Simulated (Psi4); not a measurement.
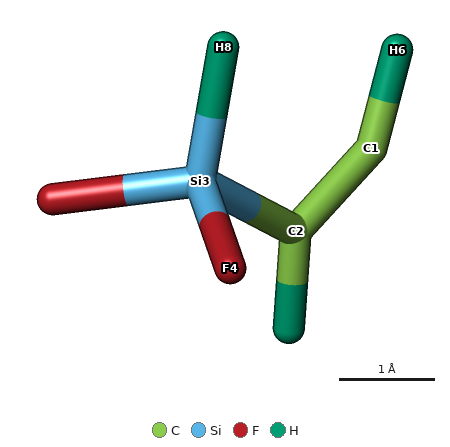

*The structure (stick view, seen at a tilt; atoms are numbered from 1 in the order of the input).*

Bond lengths as drawn: C–C 1.31 Å, C–H 1.08 to 1.09 Å, C–Si 1.85 Å, F–Si 1.59 Å and H–Si 1.47 Å.

Single-point calculation, with input and output: C2H3F2Si

The run: single-point calculation of C2H3F2Si, multiplicity 2, SMILES [CH]=C[SiH](F)F. Method and program: CAM-B3LYP/def2-TZVP, UKS (Psi4 1.11).

The geometry comes from this level: PBE0-D4/def2-TZVP.

### The program's output
```
Psi4 1.11 release

   => Loading Basis Set <=

    Name: DEF2-TZVP
    Role: ORBITAL
    Keyword: BASIS

         ---------------------------------------------------------
                                   SCF
                              UKS Reference
                        1 Threads,   1525 MiB Core
         ---------------------------------------------------------

  ==> Geometry <==

    Molecular point group: c1
    Full point group: C1

    Geometry (in Angstrom), charge = 0, multiplicity = 2:

       Center              X                  Y                   Z               Mass
    ------------   -----------------  -----------------  -----------------  -----------------
         C            1.065598883681     0.670512864187     2.112552381401    12.000000000000
         C            1.159098883681     0.315212864187     0.860052381401    12.000000000000
         SI          -0.392001116319    -0.045287135813    -0.073747618599    27.976926534650
         F           -0.361601116319    -1.527587135813    -0.642147618599    18.998403162730
         F           -0.509501116319     0.908812864187    -1.337447618599    18.998403162730
         H            0.274098883681     0.831212864187     2.833252381401     1.007825032230
         H            2.131898883681     0.232312864187     0.372252381401     1.007825032230
         H           -1.592201116319     0.121212864187     0.764552381401     1.007825032230

  Running in c1 symmetry.

  Rotational constants: A =      0.22230  B =      0.10026  C =      0.07852 [cm^-1]
  Rotational constants: A =   6664.48347  B =   3005.68207  C =   2354.04699 [MHz]
  Nuclear repulsion =  221.949665939206966

  Charge       = 0
  Multiplicity = 2
  Electrons    = 47
  Nalpha       = 24
  Nbeta        = 23

  ==> Algorithm <==

  SCF Algorithm Type is DF.
  DIIS enabled.
  MOM disabled.
  Fractional occupation disabled.
  Guess Type is SAD.
  Energy threshold   = 1.00e-06
  Density threshold  = 1.00e-06
  Integral threshold = 1.00e-12

  ==> Primary Basis <==

  Basis Set: DEF2-TZVP
    Blend: DEF2-TZVP
    Number of shells: 69
    Number of basis functions: 179
    Number of Cartesian functions: 204
    Spherical Harmonics?: true
    Max angular momentum: 3

  ==> DFT Potential <==

   => LibXC <=

    Version 7.1.2

   => Composite Functional: CAM-B3LYP <=

    CAM-B3LYP Hyb-GGA Exchange-Correlation Functional

    Deriv               =              1
    GGA                 =           TRUE
    Meta                =          FALSE

    Exchange Hybrid     =           TRUE
    MP2 Hybrid          =          FALSE

   => Exchange Functionals <=

    0.3500         Becke 88 [omega = 0.3300]
    0.4600   Short-range recipe for B88 functional - erf [omega = 0.3300]

   => Exact (HF) Exchange <=

    0.4600            HF,LR [omega = 0.3300]
    0.1900               HF

   => Correlation Functionals <=

    0.1900   Vosko, Wilk & Nusair (VWN5)
    0.8100   Lee, Yang & Parr

   => LibXC Density Thresholds  <==

    XC_HYB_GGA_XC_CAM_B3LYP:  1.00E-14

   => Molecular Quadrature <=

    Radial Scheme          =       TREUTLER
    Pruning Scheme         =           NONE
    Nuclear Scheme         =       TREUTLER

    Blocking Scheme        =         OCTREE
    BS radius alpha        =              1
    Pruning alpha          =              1
    Radial Points          =             99
    Spherical Points       =            590
    Total Points           =         445574
    Total Blocks           =           3197
    Max Points             =            256
    Max Functions          =            172
    Weights Tolerance      =       1.00E-15

   => Loading Basis Set <=

    Name: (DEF2-TZVP AUX)
    Role: JKFIT
    Keyword: DF_BASIS_SCF

  ==> Integral Setup <==

  DFHelper Memory: AOs need 0.341 GiB; user supplied 0.341 GiB.
  SCF_SUBTYPE=INCORE selected. In-core MEM_DF algorithm will be used.
  Using in-core AOs.

  ==> MemDFJK: Density-Fitted J/K Matrices <==

    J tasked:                   Yes
    K tasked:                   Yes
    wK tasked:                  Yes
    Omega:                3.300E-01
    Memory [MiB]:               349
    Algorithm:                 Core
    Schwarz Cutoff:           1E-12
    Mask sparsity (%):       4.4505
    Fitting Condition:        1E-10

   => Auxiliary Basis Set <=

  Basis Set: (DEF2-TZVP AUX)
    Blend: DEF2-UNIVERSAL-JKFIT
    Number of shells: 156
    Number of basis functions: 486
    Number of Cartesian functions: 579
    Spherical Harmonics?: true
    Max angular momentum: 4

  Cached 33.3% of DFT collocation blocks in 0.540 [GiB].

  Minimum eigenvalue in the overlap matrix is 1.5607026654E-04.
  Reciprocal condition number of the overlap matrix is 2.2776283859E-05.
    Using symmetric orthogonalization.

  ==> Pre-Iterations <==

  SCF Guess: Superposition of Atomic Densities via on-the-fly atomic UHF (no occupation information).

   -------------------------
    Irrep   Nso     Nmo
   -------------------------
     A        179     179
   -------------------------
    Total     179     179
   -------------------------

  ==> Iterations <==

                           Total Energy        Delta E     RMS |[F,P]|

   @DF-UKS iter SAD:  -566.38599725481595   -5.66386e+02   0.00000e+00
   @DF-UKS iter   1:  -567.06215371372377   -6.76156e-01   4.24379e-03 ADIIS/DIIS
   @DF-UKS iter   2:  -567.08093994462342   -1.87862e-02   4.28379e-03 ADIIS/DIIS
   @DF-UKS iter   3:  -567.28170725845177   -2.00767e-01   5.73273e-04 ADIIS/DIIS
   @DF-UKS iter   4:  -567.28491539464142   -3.20814e-03   1.50674e-04 ADIIS/DIIS
   @DF-UKS iter   5:  -567.28540120432990   -4.85810e-04   4.84026e-05 DIIS
   @DF-UKS iter   6:  -567.28549238772598   -9.11834e-05   1.96347e-05 DIIS
   @DF-UKS iter   7:  -567.28553207992763   -3.96922e-05   1.53518e-05 DIIS
   @DF-UKS iter   8:  -567.28554640025538   -1.43203e-05   7.84716e-06 DIIS
   @DF-UKS iter   9:  -567.28555587116978   -9.47091e-06   3.77213e-06 DIIS
   @DF-UKS iter  10:  -567.28555846959921   -2.59843e-06   1.26023e-06 DIIS
   @DF-UKS iter  11:  -567.28555869814170   -2.28542e-07   3.25621e-07 DIIS
  Energy and wave function converged.

  ==> Post-Iterations <==

   Electrons on quadrature grid:
      Nalpha   =   24.0000005471 ; deviation = 5.471e-07
      Nbeta    =   23.0000004122 ; deviation = 4.122e-07
      Ntotal   =   47.0000009592 ; deviation = 9.592e-07

   @Spin Contamination Metric:   1.034087419E-02
   @S^2 Expected:                7.500000000E-01
   @S^2 Observed:                7.603408742E-01
   @S   Expected:                5.000000000E-01
   @S   Observed:                5.000000000E-01

    Orbital Energies [Eh]
    ---------------------

    Alpha Occupied:

       1A    -66.257661     2A    -24.760723     3A    -24.760718
       4A    -10.302706     5A    -10.266019     6A     -5.413976
       7A     -3.774381     8A     -3.772885     9A     -3.770890
      10A     -1.294242    11A     -1.274610    12A     -0.879971
      13A     -0.683605    14A     -0.646598    15A     -0.578261
      16A     -0.564643    17A     -0.559363    18A     -0.526172
      19A     -0.517793    20A     -0.509565    21A     -0.503188
      22A     -0.435948    23A     -0.381961    24A     -0.311671

    Alpha Virtual:

      25A      0.004929    26A      0.071215    27A      0.085883
      28A      0.090031    29A      0.116590    30A      0.140418
      31A      0.154693    32A      0.178135    33A      0.221384
      34A      0.231282    35A      0.242781    36A      0.278935
      37A      0.283092    38A      0.297617    39A      0.312815
      40A      0.345805    41A      0.348587    42A      0.378065
      43A      0.395220    44A      0.404896    45A      0.425798
      46A      0.450420    47A      0.459697    48A      0.495600
      49A      0.556802    50A      0.589909    51A      0.614369
      52A      0.632008    53A      0.653060    54A      0.659931
      55A      0.674858    56A      0.719674    57A      0.753936
      58A      0.784879    59A      0.793704    60A      0.825054
      61A      0.854389    62A      0.921667    63A      0.936720
      64A      0.957113    65A      0.983289    66A      1.000602
      67A      1.016110    68A      1.038494    69A      1.095476
      70A      1.099926    71A      1.101644    72A      1.131357
      73A      1.211518    74A      1.231304    75A      1.235735
      76A      1.248245    77A      1.269775    78A      1.292687
      79A      1.362708    80A      1.375342    81A      1.415204
      82A      1.464170    83A      1.471883    84A      1.499969
      85A      1.547082    86A      1.563271    87A      1.647855
      88A      1.680893    89A      1.741041    90A      1.742654
      91A      1.823667    92A      1.868791    93A      1.917035
      94A      1.943230    95A      2.003707    96A      2.074133
      97A      2.083261    98A      2.135339    99A      2.154291
     100A      2.212787   101A      2.227812   102A      2.270035
     103A      2.356450   104A      2.427791   105A      2.490427
     106A      2.499227   107A      2.538186   108A      2.551141
     109A      2.613401   110A      2.631735   111A      2.662354
     112A      2.665472   113A      2.696461   114A      2.700582
     115A      2.742127   116A      2.769469   117A      2.852765
     118A      2.909651   119A      2.941948   120A      2.943337
     121A      3.054356   122A      3.095580   123A      3.130807
     124A      3.182411   125A      3.200097   126A      3.269549
     127A      3.317177   128A      3.360240   129A      3.361897
     130A      3.387735   131A      3.422666   132A      3.427763
     133A      3.472939   134A      3.519036   135A      3.591780
     136A      3.690906   137A      3.774752   138A      3.796665
     139A      3.819954   140A      4.106341   141A      4.133917
     142A      4.189237   143A      4.399396   144A      4.438607
     145A      4.494327   146A      4.624672   147A      4.828535
     148A      6.240444   149A      6.326455   150A      6.439802
     151A      6.907602   152A      6.913477   153A      6.923298
     154A      6.925827   155A      6.928519   156A      6.936013
     157A      6.947527   158A      6.964765   159A      6.984160
     160A      6.988080   161A      7.007786   162A      7.033640
     163A      7.192449   164A      7.330459   165A      8.341939
     166A      8.365215   167A      8.388706   168A      8.429930
     169A      8.633410   170A      8.639379   171A      8.662075
     172A      8.719510   173A      8.766817   174A      8.910094
     175A     11.739469   176A     21.833363   177A     22.527683
     178A     56.920789   179A     56.931208

    Beta Occupied:

       1A    -66.257131     2A    -24.760456     3A    -24.760450
       4A    -10.287289     5A    -10.267225     6A     -5.413258
       7A     -3.773947     8A     -3.772285     9A     -3.769812
      10A     -1.293607    11A     -1.273987    12A     -0.862471
      13A     -0.666381    14A     -0.637848    15A     -0.577205
      16A     -0.561449    17A     -0.555244    18A     -0.517264
      19A     -0.514145    20A     -0.503059    21A     -0.497451
      22A     -0.424559    23A     -0.374300

    Beta Virtual:

      24A     -0.050312    25A      0.018227    26A      0.073770
      27A      0.084670    28A      0.092294    29A      0.120404
      30A      0.143463    31A      0.157232    32A      0.178564
      33A      0.231758    34A      0.232536    35A      0.246148
      36A      0.283438    37A      0.294307    38A      0.309446
      39A      0.321904    40A      0.347348    41A      0.350526
      42A      0.380503    43A      0.399921    44A      0.407344
      45A      0.431031    46A      0.452530    47A      0.466783
      48A      0.497523    49A      0.557939    50A      0.594114
      51A      0.619702    52A      0.637054    53A      0.663579
      54A      0.672627    55A      0.674927    56A      0.726502
      57A      0.765381    58A      0.788896    59A      0.794560
      60A      0.827853    61A      0.869445    62A      0.934066
      63A      0.942838    64A      0.961171    65A      0.988145
      66A      1.002287    67A      1.017425    68A      1.040984
      69A      1.095934    70A      1.105833    71A      1.117016
      72A      1.132979    73A      1.215649    74A      1.234126
      75A      1.241582    76A      1.259439    77A      1.278296
      78A      1.293431    79A      1.380414    80A      1.385200
      81A      1.417493    82A      1.468215    83A      1.476168
      84A      1.514740    85A      1.557726    86A      1.587101
      87A      1.649465    88A      1.687951    89A      1.740306
      90A      1.747901    91A      1.835350    92A      1.877168
      93A      1.917888    94A      1.953285    95A      2.007375
      96A      2.081073    97A      2.091574    98A      2.136141
      99A      2.155417   100A      2.213472   101A      2.231363
     102A      2.274958   103A      2.359524   104A      2.432292
     105A      2.502601   106A      2.504697   107A      2.540269
     108A      2.553835   109A      2.615418   110A      2.635792
     111A      2.665477   112A      2.676013   113A      2.706379
     114A      2.718542   115A      2.759001   116A      2.784710
     117A      2.858211   118A      2.925564   119A      2.964033
     120A      2.966215   121A      3.080826   122A      3.140595
     123A      3.145722   124A      3.202365   125A      3.214581
     126A      3.278411   127A      3.319431   128A      3.362931
     129A      3.386431   130A      3.390915   131A      3.424890
     132A      3.429114   133A      3.487101   134A      3.531889
     135A      3.599096   136A      3.697076   137A      3.787466
     138A      3.814633   139A      3.821222   140A      4.107506
     141A      4.134631   142A      4.203049   143A      4.414055
     144A      4.446923   145A      4.516341   146A      4.639846
     147A      4.846016   148A      6.241368   149A      6.326999
     150A      6.441179   151A      6.907874   152A      6.913766
     153A      6.923538   154A      6.926080   155A      6.928661
     156A      6.936260   157A      6.947842   158A      6.965312
     159A      6.984429   160A      6.988509   161A      7.008117
     162A      7.034229   163A      7.193238   164A      7.331102
     165A      8.342178   166A      8.365544   167A      8.389106
     168A      8.430242   169A      8.634106   170A      8.640215
     171A      8.662794   172A      8.720046   173A      8.767566
     174A      8.910899   175A     11.740529   176A     21.844969
     177A     22.533550   178A     56.921057   179A     56.931475

    Final Occupation by Irrep:
              A
    DOCC [    23 ]
    SOCC [     1 ]
    NA   [    24 ]
    NB   [    23 ]

  @DF-UKS Final Energy:  -567.28555869814170

   => Energetics <=

    Nuclear Repulsion Energy =            221.9496659392069660
    One-Electron Energy =               -1225.7363746730688945
    Two-Electron Energy =                 476.6964733641737553
    DFT Exchange-Correlation Energy =     -40.1953233284534903
    Empirical Dispersion Energy =           0.0000000000000000
    VV10 Nonlocal Energy =                  0.0000000000000000
    Total Energy =                       -567.2855586981415854

  UHF NO Occupations:
  HONO-2 :   22  A 1.9989466
  HONO-1 :   23  A 1.9963724
  HONO-0 :   24  A 1.0000000
  LUNO+0 :   25  A 0.0036276
  LUNO+1 :   26  A 0.0010534
  LUNO+2 :   27  A 0.0003083
  LUNO+3 :   28  A 0.0001026

Computation Completed

Properties will be evaluated at   0.000000,   0.000000,   0.000000 [a0]

Properties computed using the SCF density matrix

 Multipole Moments:

 ------------------------------------------------------------------------------------
     Multipole            Electronic (a.u.)      Nuclear  (a.u.)        Total (a.u.)
 ------------------------------------------------------------------------------------

 L = 1.  Multiply by 2.5417464519 to convert [e a0] to [Debye]
 Dipole X            :         -1.5497365            1.5761214            0.0263849
 Dipole Y            :         -1.5081469            1.6933923            0.1852454
 Dipole Z            :         -4.9453667            5.5876592            0.6422925
 Magnitude           :                                                    0.6689931

 ------------------------------------------------------------------------------------

	total time  =         76 seconds =       1.27 minutes

    Psi4 run time: 0:01:15.63
```

This output came from the following input.

### The input (input.dat)
```
memory 1.6 GB

molecule {
  0 2
  C      0.855200     0.475100     1.494400
  C      0.948700     0.119800     0.241900
  Si    -0.602400    -0.240700    -0.691900
  F     -0.572000    -1.723000    -1.260300
  F     -0.719900     0.713400    -1.955600
  H      0.063700     0.635800     2.215100
  H      1.921500     0.036900    -0.245900
  H     -1.802600    -0.074200     0.146400
  symmetry c1
}

set {
  reference uks
  puream true
  scf_type df
  dft_radial_points 99
  dft_spherical_points 590
  maxiter 100
}

energy('cam-b3lyp/def2-TZVP')
```

Launch command:
```bash
psi4 -n 1 input.dat output.dat
```

### Results in brief

- outcome: converged
- total energy: −567.285559 hartree
- basis functions: 179
- ⟨S²⟩: 0.760
- dipole moment: 1.70 D
- hardware: 1 thread of Intel Xeon @ 2.50GHz (Skylake/Cascade Lake), 12 GiB of memory available, shared host
- wall time: 77 s
- peak memory: 1.2 GiB
